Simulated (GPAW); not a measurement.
# Electron transmission: Sn chain with a Cu atom on top of one atom

The transmission of a Sn chain with a Cu atom on top of one atom, at zero bias (PBE in GPAW, DZP basis). The grey steps count the channels that the perfect lead has open at each energy, the most that could pass. The atoms stand where they were built, without relaxation. Spin–orbit coupling is left out. Both spins are treated alike.

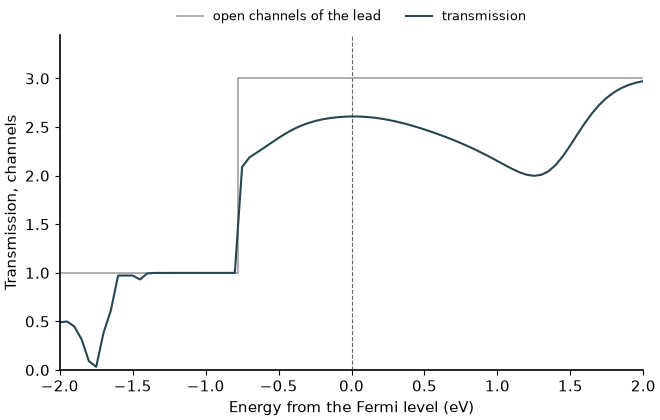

At the Fermi level the lead offers three channels for each spin, of which 2.61 get through. That makes a conductance of 2.61 G₀ (G₀ = 2e²/h). From −1.4 to −0.8 eV over 95 % of what the lead offers passes. The leads are straight, evenly spaced chains, which a free chain of such atoms needn't be.

Unless a measurement is named, the values are calculated.

Cost of the run (GPAW, transmission, PBE, LCAO, CuSn11, 12 atoms, k-mesh 1×1×3, basis dzp, transverse mesh 1×1): 37 s of wall time on 2 threads of Arm Neoverse V2, shared host.
